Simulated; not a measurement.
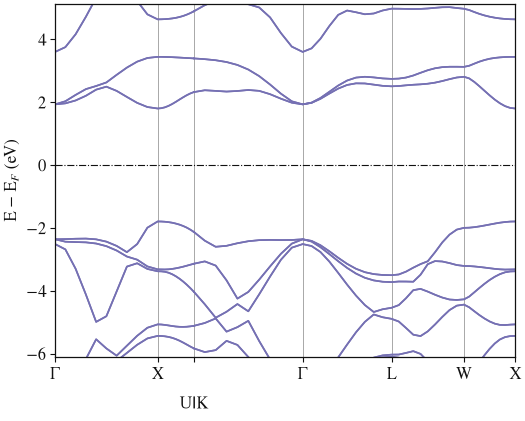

Band structure. Energies are counted from the Fermi level.

What lattice type does the k path imply?

A face-centred cubic lattice: the path Γ–X–U|K–Γ–L–W–X runs through the special points of its Brillouin zone.

System: HfO₂, space group Fm-3m (No. 225), 3 atoms in the cell, fluorite type.

Method: DFT PBEsol, spin-orbit coupling, plane waves, PAW, 8×8×8 k mesh, Gaussian smearing of 0.05 eV.

What does the band structure say about the gap?

The bands leave a gap. The gap along this path is 3.59 eV and direct: both edges lie at X.

How much do the top valence band and the lowest conduction band disperse along the path?

The top valence band spans 1.7 eV and the lowest conduction band 1.0 eV.

What are the direct gaps at W, L and X?

The direct gaps are 4.81 eV at W, 6.01 eV at L and 3.59 eV at X.

The cell is at −10 GPa in this functional.

Time and hardware: the PBEsol single point with spin-orbit coupling behind this (3 atoms in its input) took 21 s on 4 threads of AMD EPYC (Zen 3), with a peak memory of 0.57 GiB. The host was shared with other jobs. The program was a development build.
